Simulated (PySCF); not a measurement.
**C$_{4}$H$_{8}$ClFSi$_{2}$: density, localisation and related maps**

```
atom    x (Å)    y (Å)    z (Å)
   F  -2.0981  -0.9708  -1.5894
   C  -1.9883   0.1225  -0.7827
  Cl  -3.3198   1.2429  -1.2331
   C  -2.0548  -0.2718   0.6646
  Si  -0.6067  -1.4425   1.1256
   C   0.9278  -0.4836   0.7452
   C   1.9102   0.1714   0.4726
  Si   3.3986   1.1911   0.0502
   H  -1.0508   0.6234  -1.0484
   H  -2.0178   0.6342   1.2675
   H  -3.0131  -0.7550   0.8549
   H  -0.6979  -1.7118   2.5635
   H  -0.6584  -2.6621   0.3205
   H   4.3926   0.9978   1.1075
   H   2.9658   2.5892  -0.0161
   H   3.9031   0.7341  -1.2463
```

Geometry: GFN2-xTB.

Theory: PySCF, PBE0/pcSseg-1, SCF density, gas phase, non-relativistic.

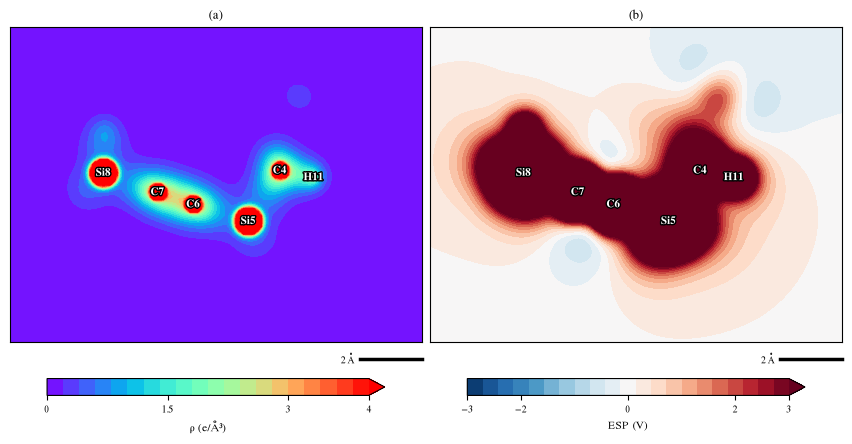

Figure 1. (a) total electron density; (b) molecular electrostatic potential on the plane of atoms C4, Si5 and C6.

Describe what can be read from this map.

Answer.
- Atoms in the plane: C, Si and H.
- C–C (1.21 Å): ρ is about 2.8 e/Å³ halfway.
- C–Si (1.85 Å): ρ at the midpoint is about 0.93 e/Å³.
- C–H (1.09 Å): the density is about 2 e/Å³ at the midpoint.
- C–Si (1.92 Å): the density is about 0.89 e/Å³ at the midpoint.
- In this plane, outside the dense part of the molecule, the potential is most negative (−0.6 V) near C7.

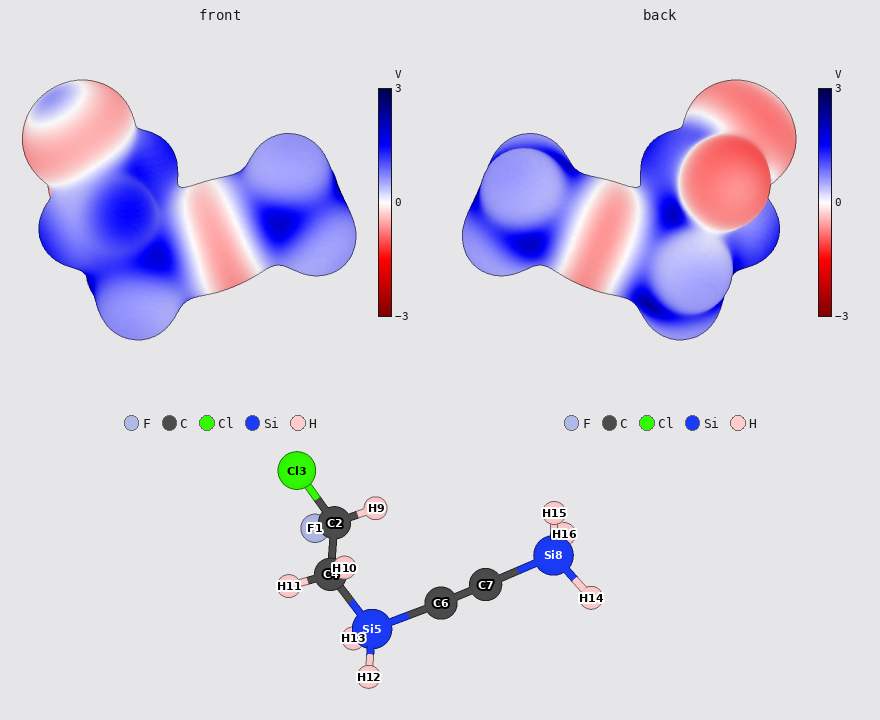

Figure 2. The molecular electrostatic potential painted on the density surface at 0.004 e/bohr³, seen from the front and from behind; the colour scale runs from red (negative) to blue (positive). The bare structure is drawn below in the same view.

Which sites attract a positive test charge, and which a negative one?

Answer. A positive charge is drawn to the negative regions and a negative charge to the positive ones. The most negative region (about −1.0 V, or −23 kcal/mol for a unit charge) lies over F1, the most positive (about +2.4 V, or +55 kcal/mol for a unit charge) over Si5 and Si8. Cl3 shows a σ-hole: about +0.6 V, or +14 kcal/mol for a unit charge at the tip opposite its bond, against about −0.6 V, or −14 kcal/mol for a unit charge on its flanks.

Cost: the PBE0/pcSseg-1 NMR shielding run behind this (16 atoms in its input) took 70 s on one thread of Arm Neoverse N1, with a peak memory of 0.88 GiB. The host was shared, so the time is rough.
